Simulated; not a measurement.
## Calibrating MP2/def2-TZVPP on molecular compounds of O

The atomisation energy (no zero-point term) in kJ/mol of 8 molecular compounds of O: x at MP2/def2-TZVPP, y at CCSD(T)/CBS estimate. Shapes, held fixed at every level: PBE0-D4/def2-TZVP. Flexible molecules stand in one conformer, not always the lowest. Programs: an electronic-structure code.

```
                                     molecule  x (kJ/mol)  y (kJ/mol)
                       C2H6O (dimethyl ether)        3296        3341
Si2Cl3OF3 (SMILES F[Si](F)(F)O[Si](Cl)(Cl)Cl)        4028        3952
                          C4H6O (vinyl ether)        4586        4608
                 C3H8OSi (SMILES C=CCO[SiH3])        4908           ?
                    C4H8O (ethyl vinyl ether)        5183        5229
                       C4H10O (diethyl ether)        5753        5824
             C2H8O4Si (SMILES CCO[Si](O)(O)O)        6183        6209
             C5H12O (tert-butyl methyl ether)        6988        7068
```

**Question.** Fit y = c + s·x to the known rows and predict y for C3H8OSi.

**Answer.** 
1. Means of the 7 rows: x = 5145.29, y = 5175.9.
2. Σ(Δx)² = 9824171, Σ(Δx·Δy) = 10032843, so the slope is 10032843/9824171 = 1.0212.
3. Intercept: 5175.9 − (1.0212) × 5145.29 = -78.5. The largest residual of the fit is 83.
4. C3H8OSi: -78.5 + 1.0212 × 4908 = 4934 kJ/mol.

CCSD(T)/CBS estimate gives 4971 kJ/mol, so the prediction is off by -37 kJ/mol, within the largest residual. Uncorrected, MP2/def2-TZVPP misses it by -63 kJ/mol, and the other rows by 52 on average. The line removes about 40 % of this miss. Left out in turn, the other rows are missed by 47 kJ/mol on average, hardly better than no correction. The CBS estimate extrapolates MP2 from def2-TZVPP and def2-QZVPP and adds CCSD(T) − MP2 in the triple-zeta set, cores frozen.

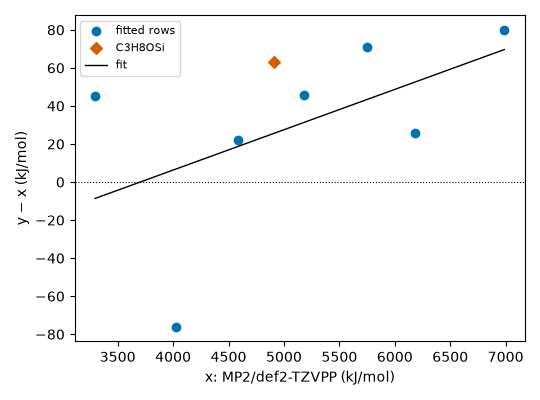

The correction y − x against x, with the fitted line and the withheld molecule.

Time and hardware: 8 of the runs behind this (CCSD(T)/def2-TZVPP single point; inputs of 9 to 18 atoms) took 8.1 s to 3.9 min of wall time each (median 22 s), on 2 to 4 threads of various AMD EPYC, Arm Neoverse and Intel Xeon processors (where recorded), plus one NVIDIA H100 GPU for 3 of the runs. Some hosts and some GPUs were shared, and the program was a development build.
